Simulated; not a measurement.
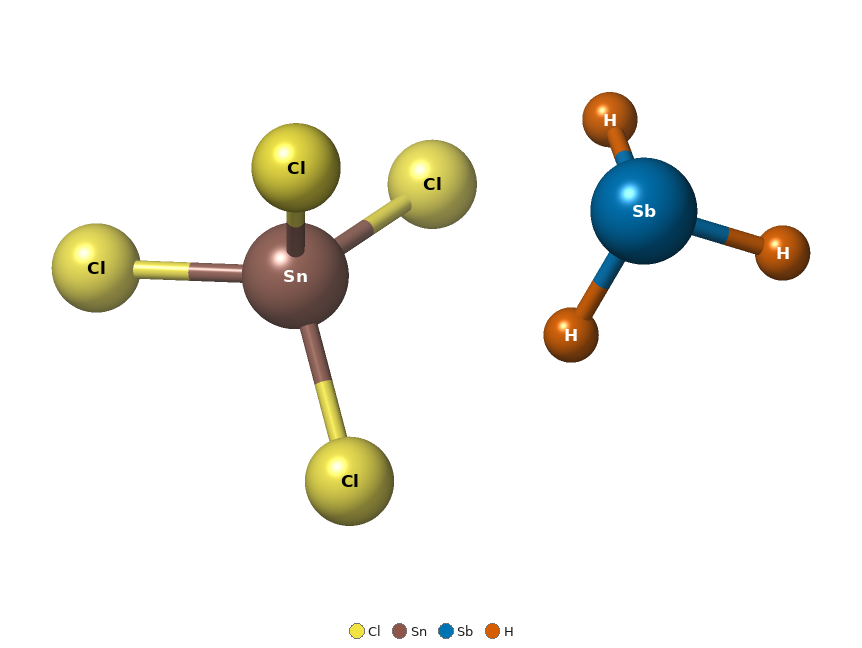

Computed geometry: PBE-D4/def2-SVP optimisation. No frequency run is at hand to confirm it as a minimum. Method: RKS PBE-D4/def2-SVP, core potentials on Sb, Sn.

Q: What is the dispersion correction?

A: −38.5 kJ/mol.

Q: Estimate the dipole moment.

A: 0.17 D.

Cost: the run behind this (9 atoms in its input) took 60 s of wall time on one NVIDIA H100 GPU, with 2 threads (processor not recorded). The GPU was shared, and the program was a development build.
